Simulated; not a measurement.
# Blue phosphorene 5 layers: how its atoms lie

Blue phosphorene 5 layers; a = 3.248 Å in the plane. Cell and atoms were relaxed with PBE with D3(BJ) dispersion.

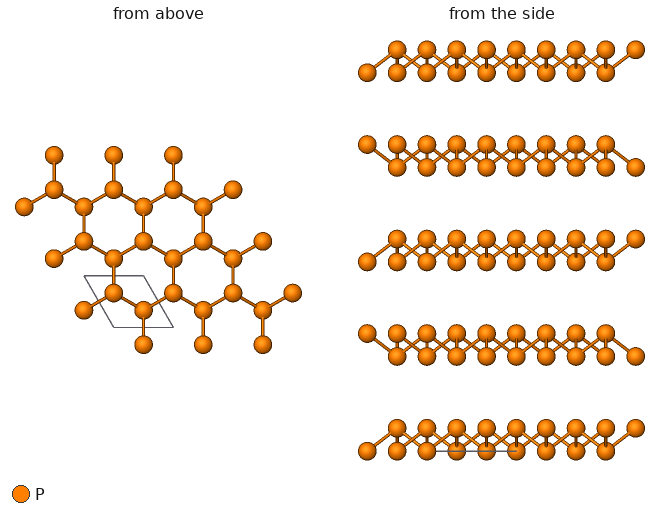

Five layers lie on one another. The gap between them, from the highest nuclei of one to the lowest of the next, measures 3.90 or 3.91 Å, and no bonds cross it. The closest atoms on its two sides are 3.91 Å apart. Each P has three P neighbours, 2.25 Å away.

The run (cell relaxation, PBE-D3(BJ), P, 10 atoms, k-mesh 12×12×1, cutoff 420 eV) took 3 min on 2 threads of Arm Neoverse V2, shared host.
